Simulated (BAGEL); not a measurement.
# One shape, several levels: triplet CH7BSi

Wanted: a comparison of 3 runs (ROHF/6-31G*, ROHF/6-311+G**, UHF/6-311+G**) of triplet CH7BSi. 

Program for the calculation: BAGEL 1.2.2.

**1. The molecule**

CH7BSi has 10 atoms, charge 0, and is taken as a triplet. As SMILES of the parent species, `CB[SiH3]`. The coordinates come from a PBE0-D4/def2-TZVP relaxation. That shape belongs to the parent species and isn't relaxed for this state.

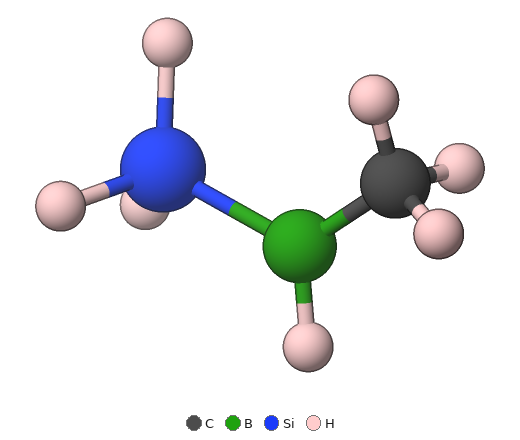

Viewed from a chosen angle; carbon dark grey, boron green, silicon blue, hydrogen pink.

**2. The energy at ROHF/6-31G(d) (density fitting with qzvpp-jkfit, spherical functions) (run 1)**

input.json

```json
{ "bagel": [

{
  "title": "molecule",
  "basis": "6-31gs.json",
  "df_basis": "qzvpp-jkfit",
  "angstrom": true,
  "geometry": [
    { "atom": "C", "xyz": [      -1.087900,       0.975000,      -0.576900 ] },
    { "atom": "B", "xyz": [       0.112000,       0.000300,      -0.689900 ] },
    { "atom": "Si", "xyz": [       1.014100,      -0.883100,       0.884800 ] },
    { "atom": "H", "xyz": [      -1.958400,       0.307500,      -0.716200 ] },
    { "atom": "H", "xyz": [      -1.157900,       1.712200,      -1.380000 ] },
    { "atom": "H", "xyz": [      -1.228600,       1.454100,       0.393400 ] },
    { "atom": "H", "xyz": [       0.516800,      -0.288200,      -1.783700 ] },
    { "atom": "H", "xyz": [       1.154200,      -2.354100,       0.685500 ] },
    { "atom": "H", "xyz": [       0.324900,      -0.654200,       2.186700 ] },
    { "atom": "H", "xyz": [       2.393700,      -0.320800,       0.999300 ] }
  ]
},

{ "title": "rohf", "nopen": 2 },

{ "title": "print", "file": "orbitals.molden", "orbitals": true }

]}
```

The basis set 6-31G* is read from a file made from the Basis Set Exchange's data (not shown).

On the command line:

```bash
$ BAGEL_NUM_THREADS=1 BAGEL input.json > input.out
```

The log of the run:

```text
* using 1 threads per process

  ===============================================================
  ===============================================================

  *** Geometry ***

  { "atom" : "C", "xyz" : [     -2.055833,      1.842483,     -1.090183 ] },
  { "atom" : "B", "xyz" : [      0.211649,      0.000567,     -1.303722 ] },
  { "atom" : "Si", "xyz" : [      1.916371,     -1.668817,      1.672030 ] },
  { "atom" : "H", "xyz" : [     -3.700840,      0.581091,     -1.353422 ] },
  { "atom" : "H", "xyz" : [     -2.188114,      3.235589,     -2.607822 ] },
  { "atom" : "H", "xyz" : [     -2.321718,      2.747851,      0.743418 ] },
  { "atom" : "H", "xyz" : [      0.976610,     -0.544619,     -3.370704 ] },
  { "atom" : "H", "xyz" : [      2.181122,     -4.448604,      1.295407 ] },
  { "atom" : "H", "xyz" : [      0.613972,     -1.236259,      4.132264 ] },
  { "atom" : "H", "xyz" : [      4.523437,     -0.606224,      1.888403 ] },

  Number of auxiliary basis functions:      404

  Since a DF basis is specified, we compute 2- and 3-index integrals:
    o Being stored without compression. Storage requirement is 0.012 GB

  Number of basis functions:       60
  Number of electrons      :       32

    * METHOD: MOLECULE                             0.14

  *** Open-shell HF ***

  === Nuclear Repulsion ===
    91.0613288949

      * DIIS with orbital gradients will be used.

  === ROHF iteration (6-31gs.json) ===
      0       -355.25739749          0.03357829           0.05
      1       -355.34912859          0.01255528           0.05
      2       -355.36354808          0.00576157           0.05
      3       -355.36697949          0.00224751           0.05
      4       -355.36814658          0.00084583           0.05
      5       -355.36851088          0.00035819           0.05
      6       -355.36860493          0.00014069           0.05
      7       -355.36863935          0.00007551           0.05
      8       -355.36864447          0.00002861           0.05
      9       -355.36864481          0.00001018           0.05
     10       -355.36864519          0.00000390           0.05
     11       -355.36864496          0.00000127           0.05
     12       -355.36864499          0.00000043           0.05
     13       -355.36864495          0.00000017           0.05
     14       -355.36864494          0.00000006           0.05
     15       -355.36864494          0.00000002           0.05
     16       -355.36864494          0.00000001           0.05
     17       -355.36864494          0.00000001           0.05
    * SCF iteration converged.

    * S^2 (ROHF) is 2.0000

    * Permanent dipole moment:
           (   -0.132427,     0.236660,    -0.575017) a.u.

    * METHOD: ROHF                                 0.98

    * METHOD: PRINT                                0.01

  ===============================================================
```

Run time: 1.3 s. Hardware: 1 thread of Arm Neoverse V1, shared host.

**3. A single-point energy at ROHF/6-311+G(d,p) (density fitting with qzvpp-jkfit) (run 2)**

input.json

```json
{ "bagel": [

{
  "title": "molecule",
  "basis": "6-311+gss.json",
  "df_basis": "qzvpp-jkfit",
  "angstrom": "true",
  "geometry": [
    { "atom": "C", "xyz": [   -1.087900,    0.975000,   -0.576900 ] },
    { "atom": "B", "xyz": [    0.112000,    0.000300,   -0.689900 ] },
    { "atom": "Si", "xyz": [    1.014100,   -0.883100,    0.884800 ] },
    { "atom": "H", "xyz": [   -1.958400,    0.307500,   -0.716200 ] },
    { "atom": "H", "xyz": [   -1.157900,    1.712200,   -1.380000 ] },
    { "atom": "H", "xyz": [   -1.228600,    1.454100,    0.393400 ] },
    { "atom": "H", "xyz": [    0.516800,   -0.288200,   -1.783700 ] },
    { "atom": "H", "xyz": [    1.154200,   -2.354100,    0.685500 ] },
    { "atom": "H", "xyz": [    0.324900,   -0.654200,    2.186700 ] },
    { "atom": "H", "xyz": [    2.393700,   -0.320800,    0.999300 ] }
  ]
},
{
  "title": "rohf",
  "nopen": 2
},
{
  "title": "print",
  "file": "orbitals.molden",
  "orbitals": "true"
}

]}
```

The basis set 6-311+G** is read from a file made from the Basis Set Exchange's data (not shown).

On the command line:

```bash
$ BAGEL_NUM_THREADS=1 BAGEL input.json > input.out
```

The log of the run:

```text
* using 1 threads per process

  ===============================================================
  ===============================================================

  *** Geometry ***

  { "atom" : "C", "xyz" : [     -2.055833,      1.842483,     -1.090183 ] },
  { "atom" : "B", "xyz" : [      0.211649,      0.000567,     -1.303722 ] },
  { "atom" : "Si", "xyz" : [      1.916371,     -1.668817,      1.672030 ] },
  { "atom" : "H", "xyz" : [     -3.700840,      0.581091,     -1.353422 ] },
  { "atom" : "H", "xyz" : [     -2.188114,      3.235589,     -2.607822 ] },
  { "atom" : "H", "xyz" : [     -2.321718,      2.747851,      0.743418 ] },
  { "atom" : "H", "xyz" : [      0.976610,     -0.544619,     -3.370704 ] },
  { "atom" : "H", "xyz" : [      2.181122,     -4.448604,      1.295407 ] },
  { "atom" : "H", "xyz" : [      0.613972,     -1.236259,      4.132264 ] },
  { "atom" : "H", "xyz" : [      4.523437,     -0.606224,      1.888403 ] },

  Number of auxiliary basis functions:      404

  Since a DF basis is specified, we compute 2- and 3-index integrals:
    o Being stored without compression. Storage requirement is 0.043 GB

  Number of basis functions:      116
  Number of electrons      :       32

    * METHOD: MOLECULE                             0.20

  *** Open-shell HF ***

  === Nuclear Repulsion ===
    91.0613288949

      * DIIS with orbital gradients will be used.

  === ROHF iteration (6-311+gss.json) ===
      0       -355.23787211          0.03672739           0.12
      1       -355.37712794          0.01697472           0.12
      2       -355.40490244          0.00796542           0.12
      3       -355.41256322          0.00197375           0.12
      4       -355.41471945          0.00094363           0.12
      5       -355.41569015          0.00039636           0.12
      6       -355.41595628          0.00015654           0.12
      7       -355.41601646          0.00007261           0.12
      8       -355.41602536          0.00002627           0.12
      9       -355.41602519          0.00000928           0.12
     10       -355.41602542          0.00000301           0.12
     11       -355.41602497          0.00000135           0.12
     12       -355.41602488          0.00000046           0.12
     13       -355.41602479          0.00000017           0.12
     14       -355.41602476          0.00000008           0.12
     15       -355.41602475          0.00000004           0.12
     16       -355.41602475          0.00000002           0.12
     17       -355.41602475          0.00000001           0.12
     18       -355.41602475          0.00000001           0.12
    * SCF iteration converged.

    * S^2 (ROHF) is 2.0000

    * Permanent dipole moment:
           (   -0.111365,     0.224917,    -0.586556) a.u.

    * METHOD: ROHF                                 2.40

    * METHOD: PRINT                                0.03

  ===============================================================
```

Wall time 2.8 s (1 thread of Arm Neoverse V1, shared host); peak memory 0.13 GiB.

**4. A single-point energy at UHF/6-311+G(d,p) (density fitting with qzvpp-jkfit) (run 3)**

calc.json

```json
{ "bagel": [

{
  "title": "molecule",
  "basis": "6-311+gss.json",
  "df_basis": "qzvpp-jkfit",
  "angstrom": true,
  "geometry": [
    { "atom": "C", "xyz": [   -1.087900,    0.975000,   -0.576900 ] },
    { "atom": "B", "xyz": [    0.112000,    0.000300,   -0.689900 ] },
    { "atom": "Si", "xyz": [    1.014100,   -0.883100,    0.884800 ] },
    { "atom": "H", "xyz": [   -1.958400,    0.307500,   -0.716200 ] },
    { "atom": "H", "xyz": [   -1.157900,    1.712200,   -1.380000 ] },
    { "atom": "H", "xyz": [   -1.228600,    1.454100,    0.393400 ] },
    { "atom": "H", "xyz": [    0.516800,   -0.288200,   -1.783700 ] },
    { "atom": "H", "xyz": [    1.154200,   -2.354100,    0.685500 ] },
    { "atom": "H", "xyz": [    0.324900,   -0.654200,    2.186700 ] },
    { "atom": "H", "xyz": [    2.393700,   -0.320800,    0.999300 ] }
  ]
},
{
  "title": "uhf",
  "nopen": 2
},
{
  "title": "print",
  "file": "orbitals.molden",
  "orbitals": true
}

]}
```

The basis set 6-311+G** is read from a file made from the Basis Set Exchange's data (not shown).

On the command line:

```bash
$ BAGEL_NUM_THREADS=1 BAGEL calc.json > calc.out
```

The log of the run:

```text
* using 1 threads per process

  ===============================================================
  ===============================================================

  *** Geometry ***

  { "atom" : "C", "xyz" : [     -2.055833,      1.842483,     -1.090183 ] },
  { "atom" : "B", "xyz" : [      0.211649,      0.000567,     -1.303722 ] },
  { "atom" : "Si", "xyz" : [      1.916371,     -1.668817,      1.672030 ] },
  { "atom" : "H", "xyz" : [     -3.700840,      0.581091,     -1.353422 ] },
  { "atom" : "H", "xyz" : [     -2.188114,      3.235589,     -2.607822 ] },
  { "atom" : "H", "xyz" : [     -2.321718,      2.747851,      0.743418 ] },
  { "atom" : "H", "xyz" : [      0.976610,     -0.544619,     -3.370704 ] },
  { "atom" : "H", "xyz" : [      2.181122,     -4.448604,      1.295407 ] },
  { "atom" : "H", "xyz" : [      0.613972,     -1.236259,      4.132264 ] },
  { "atom" : "H", "xyz" : [      4.523437,     -0.606224,      1.888403 ] },

  Number of auxiliary basis functions:      404

  Since a DF basis is specified, we compute 2- and 3-index integrals:
    o Being stored without compression. Storage requirement is 0.043 GB

  Number of basis functions:      116
  Number of electrons      :       32

    * METHOD: MOLECULE                             0.20

  *** Open-shell HF ***

  === Nuclear Repulsion ===
    91.0613288949

      * DIIS with orbital gradients will be used.

  === UHF iteration (6-311+gss.json) ===
      0       -355.23787211          0.03672739           0.11
      1       -355.38159714          0.01692587           0.11
      2       -355.40948596          0.00789893           0.11
      3       -355.41650123          0.00176969           0.11
      4       -355.41842869          0.00081629           0.11
      5       -355.41922870          0.00042492           0.11
      6       -355.41953813          0.00020380           0.12
      7       -355.41962470          0.00009867           0.11
      8       -355.41964715          0.00004041           0.11
      9       -355.41965033          0.00001874           0.12
     10       -355.41965091          0.00000728           0.12
     11       -355.41965099          0.00000302           0.12
     12       -355.41965101          0.00000100           0.12
     13       -355.41965101          0.00000055           0.11
     14       -355.41965101          0.00000036           0.11
     15       -355.41965101          0.00000021           0.11
     16       -355.41965101          0.00000013           0.12
     17       -355.41965101          0.00000008           0.12
     18       -355.41965101          0.00000004           0.12
     19       -355.41965101          0.00000001           0.11
     20       -355.41965101          0.00000001           0.11
    * SCF iteration converged.

    * S^2 (UHF) is 2.0116

    * Permanent dipole moment:
           (   -0.123802,     0.232102,    -0.595744) a.u.

    * METHOD: UHF                                  2.58

    * METHOD: PRINT                                0.03

  ===============================================================
```

Wall time 3 s (1 thread of Arm Neoverse V1, shared host); peak memory 0.13 GiB.

**5. All runs side by side**

```
run                                                                level  energy (Eh)  dipole moment (D)   ⟨S²⟩  wall time
  1  ROHF/6-31G* (density fitting with qzvpp-jkfit, spherical functions)  -355.368645               1.62  2.000      1.3 s
  2                    ROHF/6-311+G** (density fitting with qzvpp-jkfit)  -355.416025               1.62  2.000      2.8 s
  3                     UHF/6-311+G** (density fitting with qzvpp-jkfit)  -355.419651               1.66  2.012        3 s
```

**6. Summary of results**

```
            quantity          value
 run 3: total energy  -355.41965 Eh
run 3: dipole moment         1.66 D
         run 3: ⟨S²⟩          2.012
```

**Reading.** The dipole moment (its size) runs from 1.62 D (ROHF/6-31G*) to 1.66 D (UHF/6-311+G**). The two ends differ in method and basis. All runs together took 7.1 s, the longest 3 s.
